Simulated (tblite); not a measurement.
Geometry relaxation, with input and output: C$_{6}$H$_{10}$Cl$_{2}$Si (part 1 of 4)

C$_{6}$H$_{10}$Cl$_{2}$Si, SMILES C=C=C(C)[Si@H](Cl)CCCl, computed with GFN2-xTB geometry optimisation, gas phase (tblite 0.8.0).

It belongs to a series of runs on one base structure; here: H on C replaced by Cl.

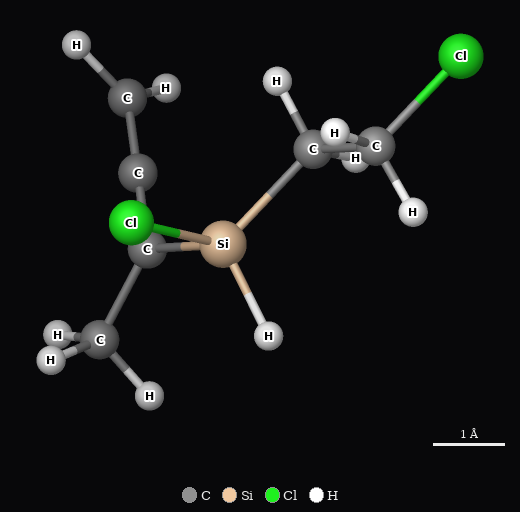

The structure as given in the input (ball-and-stick view, seen at a tilt). Bond lengths as drawn: Cl–Si 2.04 Å, C–C 1.29 to 1.53 Å, C–Cl 1.77 Å, C–H 1.08 to 1.11 Å, C–Si 1.83 to 1.87 Å and H–Si 1.48 Å.

Input
```
{"job": {"kind": "relax", "xc": "GFN2-xTB", "basis": "xTB"}, "charge": 0, "multiplicity": 1}
C     -2.158600     1.975100     0.120800
C     -1.754800     0.760800    -0.024600
C     -1.342700    -0.479900    -0.149100
C     -2.256200    -1.602600    -0.540000
Si     0.421400    -0.852800     0.151700
Cl     0.445300    -1.531700     2.074800
C      1.572400     0.605500    -0.030500
C      3.043700     0.277600     0.227200
Cl     4.048800     1.717200    -0.029800
H     -2.297300     2.620000    -0.737500
H     -2.426500     2.366700     1.098500
H     -2.306900    -2.363400     0.267200
H     -1.917700    -2.096700    -1.440500
H     -3.273900    -1.259700    -0.713800
H      0.870000    -1.963700    -0.716300
H      1.457100     1.010700    -1.026900
H      1.256000     1.396500     0.667500
H      3.208400    -0.073100     1.249100
H      3.401500    -0.497300    -0.455200
```

The first line tells a small driver script what to run in tblite; the rest is the geometry in Å.

Run as:
```bash
OMP_NUM_THREADS=1 python <driver script> task.json out
```

What the program printed
```
step      E/eV     max force
  0    -782.12124    1.702
  1    -782.17964    2.175
  2    -782.20293    1.134
  3    -782.21881    0.324
  4    -782.22893    0.247
  5    -782.23882    0.319
  6    -782.24218    0.174
  7    -782.24462    0.129
  8    -782.24705    0.184
  9    -782.25012    0.211
 10    -782.25331    0.160
 11    -782.25616    0.110
 12    -782.25818    0.105
 13    -782.25950    0.109
 14    -782.26056    0.093
 15    -782.26147    0.074
 16    -782.26211    0.065
 17    -782.26256    0.069
 18    -782.26300    0.064
 19    -782.26355    0.081
 20    -782.26419    0.072
 21    -782.26467    0.047
 22    -782.26495    0.042
 23    -782.26516    0.037
 24    -782.26539    0.037
 25    -782.26558    0.034
 26    -782.26573    0.026
 27    -782.26584    0.025
 28    -782.26597    0.032
 29    -782.26617    0.043
 30    -782.26639    0.038
 31    -782.26659    0.033
 32    -782.26674    0.030
 33    -782.26688    0.029
 34    -782.26703    0.030
 35    -782.26717    0.029
 36    -782.26728    0.032
 37    -782.26739    0.029
 38    -782.26750    0.026
 39    -782.26761    0.025
 40    -782.26771    0.027
 41    -782.26779    0.021
 42    -782.26786    0.022
 43    -782.26793    0.017
 44    -782.26798    0.016
 45    -782.26804    0.017
 46    -782.26812    0.022
 47    -782.26824    0.028
 48    -782.26842    0.033
 49    -782.26868    0.045
 50    -782.26900    0.056
 51    -782.26936    0.058
 52    -782.26973    0.048
 53    -782.27006    0.036
 54    -782.27030    0.031
 55    -782.27048    0.029
 56    -782.27066    0.041
 57    -782.27087    0.044
 58    -782.27114    0.041
 59    -782.27144    0.043
 60    -782.27172    0.048
 61    -782.27197    0.039
 62    -782.27221    0.033
 63    -782.27246    0.037
 64    -782.27272    0.039
 65    -782.27302    0.044
 66    -782.27337    0.058
 67    -782.27373    0.058
 68    -782.27406    0.050
 69    -782.27434    0.051
 70    -782.27459    0.039
 71    -782.27487    0.047
 72    -782.27516    0.042
 73    -782.27543    0.044
 74    -782.27566    0.039
 75    -782.27580    0.031
 76    -782.27588    0.037
 77    -782.27596    0.019
 78    -782.27602    0.016
 79    -782.27609    0.024
 80    -782.27623    0.042
 81    -782.27639    0.044
 82    -782.27654    0.027
 83    -782.27665    0.020
 84    -782.27674    0.024
 85    -782.27683    0.030
 86    -782.27691    0.021
 87    -782.27696    0.018
 88    -782.27700    0.019
 89    -782.27706    0.027
 90    -782.27716    0.039
 91    -782.27728    0.037
 92    -782.27738    0.021
 93    -782.27743    0.018
 94    -782.27746    0.014
 95    -782.27750    0.018
 96    -782.27755    0.016
 97    -782.27759    0.015
 98    -782.27763    0.013
 99    -782.27767    0.015
100    -782.27772    0.017
101    -782.27778    0.019
102    -782.27784    0.019
103    -782.27790    0.019
104    -782.27796    0.018
105    -782.27803    0.019
106    -782.27813    0.025
107    -782.27823    0.027
108    -782.27831    0.071
109    -782.27838    0.021
110    -782.27844    0.026
111    -782.27853    0.036
112    -782.27863    0.038
113    -782.27880    0.035
114    -782.27893    0.030
115    -782.27903    0.022
116    -782.27910    0.018
117    -782.27919    0.019
118    -782.27928    0.021
119    -782.27940    0.027
120    -782.27948    0.020
121    -782.27953    0.014
122    -782.27956    0.012
123    -782.27960    0.015
124    -782.27964    0.017
125    -782.27968    0.016
126    -782.27972    0.016
127    -782.27976    0.019
128    -782.27982    0.024
129    -782.27989    0.026
130    -782.27993    0.017
131    -782.27995    0.008
```

Trajectory as extended XYZ (Å, eV, eV/Å), 43 of the 132 frames kept, from step=0 to step=131
```
19
Properties=species:S:1:pos:R:3:forces:R:3 step=0 energy=-782.12124
C    -2.1586    1.9751    0.1208   -0.2840   0.3630   0.1210
C    -1.7548    0.7608   -0.0246   -0.0170  -0.9740  -0.0910
C    -1.3427   -0.4799   -0.1491   -1.1580   1.0800  -0.4960
C    -2.2562   -1.6026   -0.5400   -0.5240  -0.4730   0.6990
Si    0.4214   -0.8528    0.1517    0.9400  -1.3740   0.3530
Cl    0.4453   -1.5317    2.0748    0.1750  -0.0180  -0.0110
C     1.5724    0.6055   -0.0305    0.5290   0.6040   0.4560
C     3.0437    0.2776    0.2272   -0.5100  -0.2820  -0.0590
Cl    4.0488    1.7172   -0.0298    0.1330   0.0920   0.0180
H    -2.2973    2.6200   -0.7375    0.1660   0.0710   0.2040
H    -2.4265    2.3667    1.0985    0.0000  -0.0260  -0.2970
H    -2.3069   -2.3634    0.2672    0.1540   0.3950  -0.4170
H    -1.9177   -2.0967   -1.4405    0.2220  -0.0440  -0.1160
H    -3.2739   -1.2597   -0.7138    0.0080   0.1440   0.0300
H     0.8700   -1.9637   -0.7163   -0.0250   0.1250   0.1040
H     1.4571    1.0107   -1.0269    0.1080   0.1570  -0.2280
H     1.2560    1.3965    0.6675    0.1590  -0.1310  -0.1940
H     3.2084   -0.0731    1.2491   -0.0540   0.1650  -0.0420
H     3.4015   -0.4973   -0.4552   -0.0220   0.1240  -0.0350
19
Properties=species:S:1:pos:R:3:forces:R:3 step=3 energy=-782.21881
C    -2.1660    1.9784    0.1215   -0.0910  -0.0410  -0.0280
C    -1.7690    0.7572   -0.0247   -0.1730  -0.2700  -0.0450
C    -1.3613   -0.4707   -0.1671    0.0850   0.1560  -0.1420
C    -2.2710   -1.6116   -0.5303   -0.0610   0.0310  -0.0790
Si    0.4425   -0.8893    0.1635   -0.0630  -0.0710   0.0720
Cl    0.4531   -1.5341    2.0775    0.1650  -0.1020   0.1570
C     1.5830    0.6169   -0.0237   -0.1280  -0.0950  -0.0280
C     3.0316    0.2711    0.2267    0.0250   0.0420  -0.0170
Cl    4.0541    1.7192   -0.0286    0.0780  -0.0290   0.0350
H    -2.2902    2.6242   -0.7304    0.1200   0.1690   0.0280
H    -2.4276    2.3672    1.0905   -0.0760   0.0780   0.0010
H    -2.3013   -2.3561    0.2609    0.0620  -0.0060   0.0580
H    -1.9117   -2.0959   -1.4387    0.0310   0.0110   0.0700
H    -3.2773   -1.2551   -0.7124   -0.1670   0.0510   0.0170
H     0.8717   -1.9649   -0.7164    0.1040  -0.1830  -0.0980
H     1.4624    1.0155   -1.0310    0.1010   0.0480   0.0150
H     1.2610    1.3971    0.6650    0.0710   0.0710   0.0180
H     3.2061   -0.0667    1.2480   -0.0430   0.0880   0.0270
H     3.4000   -0.4931   -0.4577   -0.0390   0.0510  -0.0620
19
Properties=species:S:1:pos:R:3:forces:R:3 step=6 energy=-782.24218
C    -2.1781    1.9746    0.1184    0.0020  -0.0890  -0.0130
C    -1.7954    0.7457   -0.0282   -0.0140   0.1730  -0.0160
C    -1.3578   -0.4680   -0.1880   -0.0850  -0.0630   0.0350
C    -2.2806   -1.6086   -0.5344    0.0260  -0.0090   0.0470
Si    0.4422   -0.9076    0.1718   -0.0150   0.0270  -0.0830
Cl    0.4745   -1.5464    2.0944    0.1220  -0.0550   0.0000
C     1.5756    0.6122   -0.0241    0.0440   0.0330   0.0430
C     3.0294    0.2738    0.2254   -0.0150   0.0140  -0.0020
Cl    4.0637    1.7162   -0.0244    0.0100  -0.0240   0.0170
H    -2.2737    2.6419   -0.7233    0.0840   0.0420   0.0270
H    -2.4369    2.3741    1.0861   -0.0830  -0.0150  -0.0320
H    -2.2935   -2.3522    0.2645   -0.0070   0.1040  -0.0350
H    -1.9082   -2.0955   -1.4323   -0.0710  -0.0510  -0.0570
H    -3.2932   -1.2501   -0.7095    0.0440  -0.0490   0.0210
H     0.8826   -1.9834   -0.7244    0.0110  -0.0080   0.0740
H     1.4738    1.0210   -1.0297   -0.0150  -0.0230   0.0130
H     1.2697    1.4032    0.6651    0.0010  -0.0530  -0.0360
H     3.2007   -0.0554    1.2499   -0.0170   0.0190  -0.0020
H     3.3953   -0.4863   -0.4650   -0.0200   0.0240  -0.0010
19
Properties=species:S:1:pos:R:3:forces:R:3 step=9 energy=-782.25012
C    -2.1862    1.9727    0.1157   -0.0240   0.2100   0.0050
C    -1.8029    0.7487   -0.0344    0.1030  -0.1710  -0.0350
C    -1.3661   -0.4680   -0.1895    0.0630   0.0860   0.0520
C    -2.2818   -1.6080   -0.5363   -0.0200  -0.0090  -0.1040
Si    0.4387   -0.9095    0.1664    0.0070   0.0300   0.0830
Cl    0.5034   -1.5594    2.0979    0.0800   0.0070  -0.1510
C     1.5767    0.6119   -0.0220   -0.0300  -0.0300  -0.0690
C     3.0280    0.2766    0.2256    0.0210  -0.0210   0.0220
Cl    4.0697    1.7123   -0.0201    0.0080   0.0270   0.0000
H    -2.2531    2.6559   -0.7161    0.0510   0.0110  -0.0060
H    -2.4549    2.3741    1.0797   -0.0840  -0.0450   0.0000
H    -2.2912   -2.3393    0.2655   -0.0030  -0.0730   0.0890
H    -1.9186   -2.1025   -1.4363   -0.0540  -0.0080   0.0050
H    -3.2951   -1.2552   -0.7054   -0.0330  -0.0060  -0.0110
H     0.8890   -1.9931   -0.7164   -0.0170   0.0180   0.0590
H     1.4762    1.0199   -1.0273   -0.0310  -0.0060  -0.0250
H     1.2720    1.4008    0.6629   -0.0560   0.0390   0.0600
H     3.1959   -0.0484    1.2508    0.0080  -0.0350   0.0150
H     3.3905   -0.4803   -0.4682    0.0110  -0.0250   0.0110
19
Properties=species:S:1:pos:R:3:forces:R:3 step=12 energy=-782.25818
C    -2.1908    1.9800    0.1121    0.0820  -0.0640  -0.0110
C    -1.8017    0.7543   -0.0434   -0.0190   0.0590   0.0230
C    -1.3695   -0.4653   -0.1848    0.0390  -0.0170  -0.0750
C    -2.2838   -1.6092   -0.5421   -0.0300   0.0150   0.0860
Si    0.4366   -0.9058    0.1674    0.0340  -0.0090   0.0360
Cl    0.5478   -1.5737    2.0816    0.0410  -0.0080  -0.0070
C     1.5756    0.6121   -0.0239   -0.0260   0.0430   0.0110
C     3.0278    0.2777    0.2277   -0.0210  -0.0020  -0.0070
Cl    4.0761    1.7108   -0.0152   -0.0240   0.0110   0.0020
H    -2.2228    2.6743   -0.7110    0.0150   0.0240  -0.0300
H    -2.4886    2.3671    1.0733   -0.0580  -0.0400  -0.0050
H    -2.2898   -2.3306    0.2732    0.0070  -0.0580  -0.0270
H    -1.9379   -2.1130   -1.4434    0.0330   0.0320   0.0470
H    -3.2999   -1.2624   -0.7024   -0.0490   0.0440  -0.0170
H     0.8923   -1.9992   -0.6972   -0.0300   0.0150  -0.0160
H     1.4730    1.0175   -1.0291   -0.0130   0.0240  -0.0330
H     1.2667    1.3992    0.6651   -0.0250   0.0110  -0.0070
H     3.1920   -0.0467    1.2537    0.0130  -0.0440  -0.0020
H     3.3872   -0.4779   -0.4690    0.0300  -0.0360   0.0310
19
Properties=species:S:1:pos:R:3:forces:R:3 step=16 energy=-782.26211
C    -2.1830    1.9819    0.1088   -0.0180   0.0280  -0.0080
C    -1.7995    0.7557   -0.0458    0.0380  -0.0420  -0.0220
C    -1.3667   -0.4644   -0.1914   -0.0140   0.0010   0.0630
C    -2.2893   -1.6066   -0.5362    0.0130   0.0070  -0.0310
Si    0.4392   -0.9046    0.1706   -0.0180  -0.0030  -0.0140
Cl    0.5750   -1.5823    2.0770    0.0210  -0.0050   0.0280
C     1.5725    0.6169   -0.0252    0.0050  -0.0210  -0.0100
C     3.0247    0.2776    0.2283    0.0000  -0.0010   0.0050
Cl    4.0737    1.7112   -0.0125   -0.0230  -0.0050   0.0060
H    -2.2066    2.6835   -0.7108    0.0140  -0.0250   0.0160
H    -2.5120    2.3560    1.0665    0.0030  -0.0210  -0.0330
H    -2.2890   -2.3357    0.2728   -0.0210   0.0160   0.0000
H    -1.9414   -2.1106   -1.4365    0.0100   0.0170   0.0030
H    -3.3067   -1.2584   -0.7016    0.0340   0.0130   0.0350
H     0.8886   -1.9996   -0.6933   -0.0150   0.0050  -0.0400
H     1.4695    1.0204   -1.0327    0.0010   0.0100   0.0240
H     1.2603    1.4021    0.6647    0.0030   0.0150  -0.0200
H     3.1913   -0.0525    1.2532   -0.0200   0.0020  -0.0080
H     3.3895   -0.4815   -0.4634   -0.0140   0.0070   0.0070
19
Properties=species:S:1:pos:R:3:forces:R:3 step=19 energy=-782.26355
C    -2.1806    1.9813    0.1054   -0.0130  -0.0300  -0.0130
C    -1.7945    0.7559   -0.0496   -0.0090   0.0190   0.0000
C    -1.3671   -0.4660   -0.1848    0.0370  -0.0140   0.0370
C    -2.2892   -1.6044   -0.5352    0.0060  -0.0110   0.0170
Si    0.4383   -0.9049    0.1700    0.0340  -0.0430   0.0600
Cl    0.5917   -1.5872    2.0791    0.0090   0.0180  -0.0410
C     1.5713    0.6167   -0.0260   -0.0260  -0.0030   0.0050
C     3.0227    0.2777    0.2290   -0.0130  -0.0090   0.0030
Cl    4.0690    1.7107   -0.0100    0.0030   0.0180   0.0040
H    -2.1964    2.6853   -0.7097    0.0100   0.0160  -0.0360
H    -2.5232    2.3480    1.0591    0.0010   0.0090   0.0240
H    -2.2921   -2.3347    0.2718   -0.0100  -0.0070   0.0220
H    -1.9412   -2.1072   -1.4343    0.0130   0.0040  -0.0410
H    -3.3049   -1.2541   -0.6959   -0.0140   0.0270   0.0000
H     0.8842   -1.9988   -0.6980   -0.0160   0.0110  -0.0330
H     1.4679    1.0233   -1.0314    0.0070  -0.0040  -0.0180
H     1.2582    1.4047    0.6607    0.0070  -0.0030   0.0040
H     3.1875   -0.0549    1.2524   -0.0180   0.0070   0.0310
H     3.3885   -0.4822   -0.4601   -0.0080  -0.0050  -0.0250
19
Properties=species:S:1:pos:R:3:forces:R:3 step=22 energy=-782.26495
C    -2.1801    1.9791    0.1002   -0.0060  -0.0130  -0.0070
C    -1.7888    0.7553   -0.0533   -0.0070   0.0100   0.0240
C    -1.3634   -0.4691   -0.1727    0.0070  -0.0050  -0.0110
C    -2.2884   -1.6030   -0.5326    0.0020   0.0010   0.0260
Si    0.4416   -0.9102    0.1756    0.0170   0.0090  -0.0150
Cl    0.6088   -1.5899    2.0787    0.0160  -0.0120   0.0110
C     1.5677    0.6160   -0.0268    0.0060   0.0100   0.0030
C     3.0190    0.2764    0.2303   -0.0050   0.0040   0.0020
Cl    4.0634    1.7122   -0.0069    0.0030  -0.0020   0.0090
H    -2.1858    2.6869   -0.7125   -0.0010  -0.0010  -0.0160
H    -2.5328    2.3403    1.0532    0.0090   0.0150  -0.0010
H    -2.2971   -2.3356    0.2728    0.0010  -0.0160  -0.0030
H    -1.9388   -2.1012   -1.4354   -0.0200   0.0180   0.0080
H    -3.3031   -1.2454   -0.6896    0.0130   0.0060  -0.0220
H     0.8768   -1.9957   -0.7091   -0.0060   0.0090  -0.0110
H     1.4672    1.0254   -1.0317   -0.0040  -0.0380  -0.0180
H     1.2568    1.4074    0.6570   -0.0050  -0.0220   0.0210
H     3.1811   -0.0564    1.2547   -0.0100   0.0140   0.0070
H     3.3860   -0.4833   -0.4593   -0.0110   0.0120  -0.0090
19
Properties=species:S:1:pos:R:3:forces:R:3 step=25 energy=-782.26558
C    -2.1815    1.9777    0.0975    0.0000   0.0320   0.0070
C    -1.7872    0.7545   -0.0509    0.0160  -0.0280   0.0070
C    -1.3605   -0.4700   -0.1691   -0.0130   0.0180   0.0070
C    -2.2877   -1.6024   -0.5289   -0.0010   0.0100  -0.0210
Si    0.4451   -0.9116    0.1766   -0.0260   0.0050  -0.0080
Cl    0.6156   -1.5918    2.0796    0.0180  -0.0130  -0.0020
C     1.5670    0.6165   -0.0269    0.0040  -0.0160  -0.0060
C     3.0173    0.2767    0.2311    0.0100   0.0130   0.0030
Cl    4.0619    1.7128   -0.0045    0.0060  -0.0020   0.0080
H    -2.1835    2.6861   -0.7161   -0.0090  -0.0310   0.0100
H    -2.5332    2.3405    1.0512    0.0090   0.0140  -0.0250
H    -2.2988   -2.3386    0.2732    0.0000  -0.0010  -0.0060
H    -1.9400   -2.0963   -1.4348   -0.0060   0.0000   0.0150
H    -3.3005   -1.2411   -0.6904    0.0080   0.0000   0.0080
H     0.8734   -1.9931   -0.7158    0.0050   0.0000  -0.0040
H     1.4665    1.0205   -1.0343   -0.0080  -0.0150   0.0090
H     1.2556    1.4056    0.6589   -0.0120  -0.0010  -0.0020
H     3.1773   -0.0547    1.2567    0.0000   0.0040  -0.0120
H     3.3834   -0.4819   -0.4605   -0.0020   0.0110   0.0120
```

Time and hardware: the GFN2-xTB geometry optimisation behind this (19 atoms in its input) took 2.6 s of wall time on one thread of Intel Xeon Platinum 8259CL, with a peak memory of 0.18 GiB. The host was shared with other jobs.
